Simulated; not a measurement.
**Geometry relaxation, with input and output: C2H6B (charge −1)**

- system: C2H6B, charge −1
- method: RKS revPBE-D4/def2-SVP

It belongs to a series of runs on one base structure; here: end point A relaxed. Figures and captions count atoms from 1; the log counts them from 0 in places.

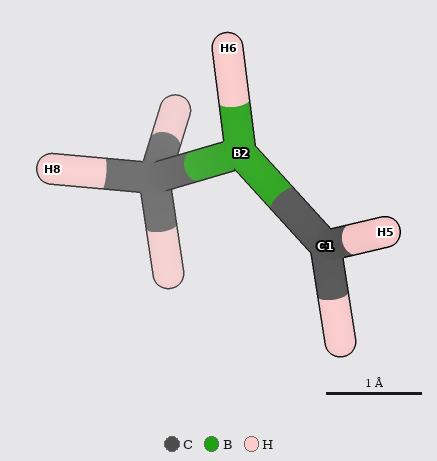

Fig. 1: The structure as given in the input (stick view, seen at a tilt; atoms are numbered from 1 in the order of the input). Bond lengths as drawn: B–C 1.43 to 1.63 Å, B–H 1.22 Å and C–H 1.09 to 1.10 Å.

### The input
```yaml
crystal:
  periodic: [false, false, false]
  atoms:
    - { symbol: C, position_ang: [-0.82358, 0.76431, -0.97974] }
    - { symbol: B, position_ang: [0.15922, 0.59094, 0.04886] }
    - { symbol: C, position_ang: [0.52218, -0.86367, 0.69361] }
    - { symbol: H, position_ang: [-1.41607, -0.04378, -1.42645] }
    - { symbol: H, position_ang: [-1.09086, 1.72698, -1.43424] }
    - { symbol: H, position_ang: [0.79209, 1.52378, 0.51268] }
    - { symbol: H, position_ang: [-0.0633, -1.67667, 0.25365] }
    - { symbol: H, position_ang: [1.57938, -1.12701, 0.5554] }
    - { symbol: H, position_ang: [0.34094, -0.89488, 1.77624] }
total_charge: -1
basis:
  gaussian: { orbitals: def2-SVP }
hamiltonian:
  xc: revpbe
  dispersion: d4
relax:
  f_tol: 0.015
  max_steps: 40
```

Launched with:
```bash
dft run input.yaml --threads 1 --pin off --max-ram 2048MiB --backend cpu --events-out ev --progress --plain --runs-dir out
```

### Output
```
The last accepted step is kept in [file] (removed where the run ends without a failure and the disk answers)
Engine: dft, x86_64-unknown-linux-gnu
Functional definition: revPBE
  parameter kappa = 1.245
  parameter beta = 0.06672455060314922
  exchange = pbe_x(kappa = kappa, mu = beta*pi^2/3)
  correlation = pbe_c(beta = beta)
818 factors; their error is unknown
mean field evaluation 1: about -2838.9539 eV, gradient 4.6e1 eV
mean field evaluation 2: about -2827.0419 eV, gradient 7.4e1 eV
mean field evaluation 4: about -2844.7642 eV, gradient 6.2e0 eV
mean field evaluation 8: about -2844.8723 eV, gradient 7.5e-2 eV
mean field evaluation 16: about -2844.8463 eV, gradient 4.8e-5 eV
mean field -2844.84634271 eV, -104.5461747886 hartree, gradient 4.8e-5 eV, S^2 0.000000; 0 other end points of the search recorded, 0 dependent functions left out
the calculation of the forces begins
reference -2844.84638087 eV, -104.5461761910 hartree; 12, 12 occupied and 60, 60 virtual orbitals, 818 factors
relax step   1: F+E_penalty+E_count = -2845.36534583 eV  Δ(F+E_penalty+E_count) = +0.000e0 eV  max|allowed force component| = 7.937e-1 eV/Å  Δτ_max = 0.0000 Å  (25 SCF iters, accepted)
these checks for a lower state are left out or cut short: starts, cluster_reference, orbital_swaps, neighbouring_geometries, increment
818 factors; their error is unknown
mean field -2844.91385216 eV, -104.5486557152 hartree, gradient 2.7e-5 eV, S^2 0.000000; 0 other end points of the search recorded, 0 dependent functions left out
the calculation of the forces begins
reference -2844.91389042 eV, -104.5486571212 hartree; 12, 12 occupied and 60, 60 virtual orbitals, 818 factors
relax step   2: F+E_penalty+E_count = -2845.42858566 eV  Δ(F+E_penalty+E_count) = -6.324e-2 eV  max|allowed force component| = 3.193e-1 eV/Å  Δτ_max = 0.0304 Å  (30 SCF iters, accepted)
these checks for a lower state are left out or cut short: starts, cluster_reference, orbital_swaps, neighbouring_geometries, increment
818 factors; their error is unknown
mean field -2844.92194421 eV, -104.5489530923 hartree, gradient 9.6e-6 eV, S^2 0.000000; 0 other end points of the search recorded, 0 dependent functions left out
the calculation of the forces begins
reference -2844.92198250 eV, -104.5489544995 hartree; 12, 12 occupied and 60, 60 virtual orbitals, 818 factors
relax step   3: F+E_penalty+E_count = -2845.43559332 eV  Δ(F+E_penalty+E_count) = -7.008e-3 eV  max|allowed force component| = 6.205e-2 eV/Å  Δτ_max = 0.0132 Å  (31 SCF iters, accepted)
these checks for a lower state are left out or cut short: starts, cluster_reference, orbital_swaps, neighbouring_geometries, increment
818 factors; their error is unknown
mean field evaluation 32: about -2844.9485 eV, gradient 3.7e-4 eV
mean field -2844.92196015 eV, -104.5489536780 hartree, gradient 9.6e-6 eV, S^2 0.000000; 0 other end points of the search recorded, 0 dependent functions left out
the calculation of the forces begins
reference -2844.92199844 eV, -104.5489550853 hartree; 12, 12 occupied and 60, 60 virtual orbitals, 818 factors
relax step   4: F+E_penalty+E_count = -2845.43564235 eV  Δ(F+E_penalty+E_count) = -4.903e-5 eV  max|allowed force component| = 1.614e-2 eV/Å  Δτ_max = 0.0070 Å  (31 SCF iters, accepted)
these checks for a lower state are left out or cut short: starts, cluster_reference, orbital_swaps, neighbouring_geometries, increment
818 factors; their error is unknown
mean field -2844.92186612 eV, -104.5489502227 hartree, gradient 1.2e-5 eV, S^2 0.000000; 0 other end points of the search recorded, 0 dependent functions left out
the calculation of the forces begins
reference -2844.92190441 eV, -104.5489516298 hartree; 12, 12 occupied and 60, 60 virtual orbitals, 818 factors
relax step   5: F+E_penalty+E_count = -2845.43572565 eV  Δ(F+E_penalty+E_count) = -8.330e-5 eV  max|allowed force component| = 2.532e-3 eV/Å  Δτ_max = 0.0052 Å  (23 SCF iters, accepted)
```

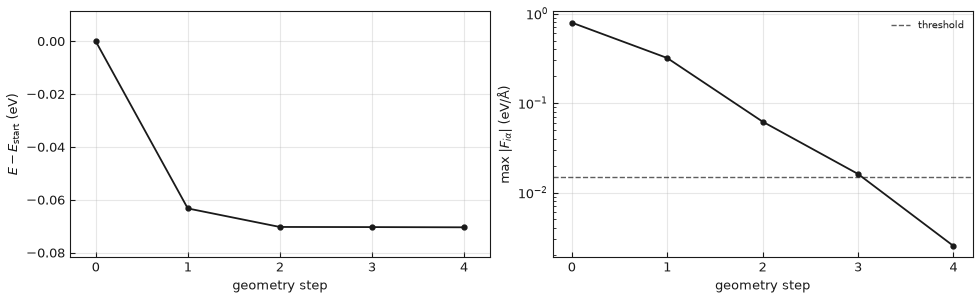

Fig. 2: Progress of the relaxation, step by step (the first geometry is step 0 here and step 1 in the log).

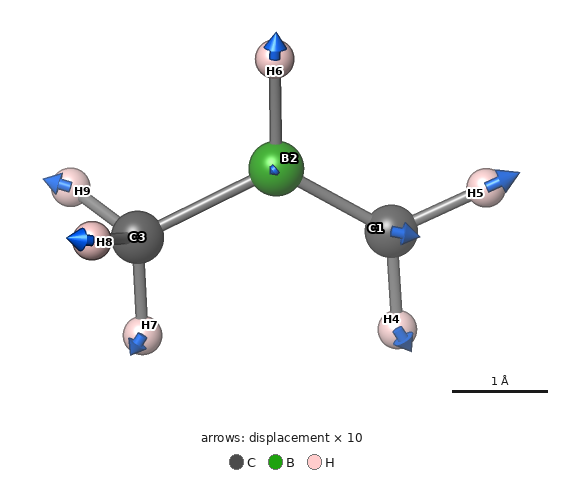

Fig. 3: The starting structure with the displacements as blue arrows, magnified 10 times (ball-and-stick view, seen at a tilt). The two geometries are laid on each other by the best rigid fit. The atom that moves furthest after the best rigid fit is H5 (0.040 Å). By element the largest moves are H 0.040 Å, C 0.032 Å, B 0.009 Å. Distances before and after: B2–H6 1.219 → 1.256 Å, C1–B2 1.433 → 1.467 Å, C3–H7 1.094 → 1.117 Å, C3–H8 1.098 → 1.120 Å. After 4 geometry steps the energy has fallen by 0.070 eV. Largest force component: 0.79 eV/Å at the start, 0.0025 eV/Å at the end. (Atoms are counted from 1 in the order of the input.)

```
818 factors; their error is unknown
mean field -2844.92186612 eV, -104.5489502227 hartree, gradient 1.3e-5 eV, S^2 0.000000; 1 other end points of the search recorded, 0 dependent functions left out
the calculation of the forces begins
reference -2844.92190441 eV, -104.5489516298 hartree; 12, 12 occupied and 60, 60 virtual orbitals, 818 factors
Total energy: -2845.43576394 eV, -104.5678356190 hartree
Atom 0 at    -0.842705     0.777787    -1.002146 Å, force    -0.000625     0.002513    -0.000110 eV/Å
Atom 1 at     0.159776     0.581856     0.050935 Å, force    -0.001753     0.001512    -0.001693 eV/Å
Atom 2 at     0.525834    -0.867561     0.697815 Å, force    -0.000216     0.000034     0.000785 eV/Å
Atom 3 at    -1.436936    -0.054492    -1.445635 Å, force    -0.000440    -0.001483    -0.000643 eV/Å
Atom 4 at    -1.101101     1.762121    -1.450713 Å, force     0.002532    -0.000971     0.002203 eV/Å
Atom 5 at     0.807045     1.548622     0.523084 Å, force    -0.000906    -0.001719    -0.000820 eV/Å
Atom 6 at    -0.068428    -1.702187     0.253622 Å, force    -0.001466    -0.001153    -0.001242 eV/Å
Atom 7 at     1.604336    -1.140455     0.569541 Å, force     0.001730     0.000614     0.000687 eV/Å
Atom 8 at     0.352179    -0.905691     1.803506 Å, force     0.001144     0.000654     0.000833 eV/Å
Dipole moment:     0.067842    -0.480835     0.160459 e Å
```

### Trajectory as extended XYZ (Å, eV, eV/Å), 5 frames, from step=1 to step=5
```
9
Properties=species:S:1:pos:R:3:forces:R:3 step=1 energy=-2845.36535
C    -0.8236    0.7643   -0.9797   -0.5934   0.2987  -0.6594
B     0.1592    0.5909    0.0489    0.5130  -0.7937   0.6717
C     0.5222   -0.8637    0.6936   -0.1422   0.6658  -0.2769
H    -1.4161   -0.0438   -1.4264   -0.2576  -0.5179  -0.1624
H    -1.0909    1.7270   -1.4342   -0.0779   0.5043  -0.1744
H     0.7921    1.5238    0.5127    0.3534   0.5610   0.2511
H    -0.0633   -1.6767    0.2536   -0.4002  -0.5204  -0.3047
H     1.5794   -1.1270    0.5554    0.6532  -0.1637  -0.0187
H     0.3409   -0.8949    1.7762   -0.0482  -0.0341   0.6735
9
Properties=species:S:1:pos:R:3:forces:R:3 step=2 energy=-2845.42859
C    -0.8378    0.7739   -0.9967   -0.1852   0.1189  -0.2076
B     0.1587    0.5838    0.0496    0.1389  -0.3193   0.2006
C     0.5273   -0.8695    0.6999   -0.0920   0.2832  -0.1501
H    -1.4354   -0.0463   -1.4460   -0.0557  -0.1610  -0.0261
H    -1.0995    1.7531   -1.4471    0.0026   0.1217  -0.0222
H     0.8024    1.5355    0.5208    0.1152   0.2070   0.0782
H    -0.0663   -1.6947    0.2545   -0.1014  -0.1676  -0.0702
H     1.5999   -1.1350    0.5667    0.1904  -0.0603  -0.0016
H     0.3508   -0.9008    1.7982   -0.0128  -0.0226   0.1990
9
Properties=species:S:1:pos:R:3:forces:R:3 step=3 energy=-2845.43559
C    -0.8436    0.7774   -1.0010   -0.0191   0.0213  -0.0345
B     0.1592    0.5817    0.0512    0.0016  -0.0515   0.0140
C     0.5262   -0.8698    0.6985   -0.0097   0.0620  -0.0187
H    -1.4394   -0.0520   -1.4485    0.0109  -0.0049   0.0130
H    -1.0988    1.7622   -1.4513    0.0036  -0.0043   0.0113
H     0.8060    1.5480    0.5233    0.0048   0.0033   0.0019
H    -0.0680   -1.7046    0.2548    0.0010  -0.0028   0.0014
H     1.6051   -1.1387    0.5690    0.0063  -0.0118   0.0022
H     0.3534   -0.9042    1.8040    0.0005  -0.0115   0.0095
9
Properties=species:S:1:pos:R:3:forces:R:3 step=4 energy=-2845.43564
C    -0.8408    0.7772   -1.0052   -0.0161   0.0089   0.0116
B     0.1596    0.5808    0.0500    0.0035  -0.0054  -0.0014
C     0.5260   -0.8682    0.6988    0.0007   0.0092  -0.0094
H    -1.4376   -0.0531   -1.4494    0.0055  -0.0001   0.0040
H    -1.1037    1.7639   -1.4466    0.0128  -0.0087  -0.0049
H     0.8073    1.5474    0.5220   -0.0054   0.0003   0.0013
H    -0.0684   -1.7032    0.2554    0.0017  -0.0021   0.0023
H     1.6048   -1.1402    0.5703   -0.0024  -0.0024   0.0016
H     0.3529   -0.9045    1.8047   -0.0002   0.0003  -0.0052
9
Properties=species:S:1:pos:R:3:forces:R:3 step=5 energy=-2845.43573
C    -0.8427    0.7778   -1.0021   -0.0006   0.0025  -0.0001
B     0.1598    0.5819    0.0509   -0.0018   0.0015  -0.0017
C     0.5258   -0.8676    0.6978   -0.0002   0.0000   0.0008
H    -1.4369   -0.0545   -1.4456   -0.0004  -0.0015  -0.0006
H    -1.1011    1.7621   -1.4507    0.0025  -0.0010   0.0022
H     0.8070    1.5486    0.5231   -0.0009  -0.0017  -0.0008
H    -0.0684   -1.7022    0.2536   -0.0015  -0.0012  -0.0012
H     1.6043   -1.1405    0.5695    0.0017   0.0006   0.0007
H     0.3522   -0.9057    1.8035    0.0011   0.0007   0.0008
```

### Key numbers

| quantity | value |
| --- | --- |
| outcome | converged |
| total energy | −2845.4358 eV |
| mean-field energy | −2844.9219 eV |
| largest force (length of the vector) at the end | 0.003 eV/Å |
| hardware | 1 thread of AMD EPYC (Zen 5), 176 GiB of memory available, shared host |
| wall time | 4 s |
| peak memory | 0.13 GiB |
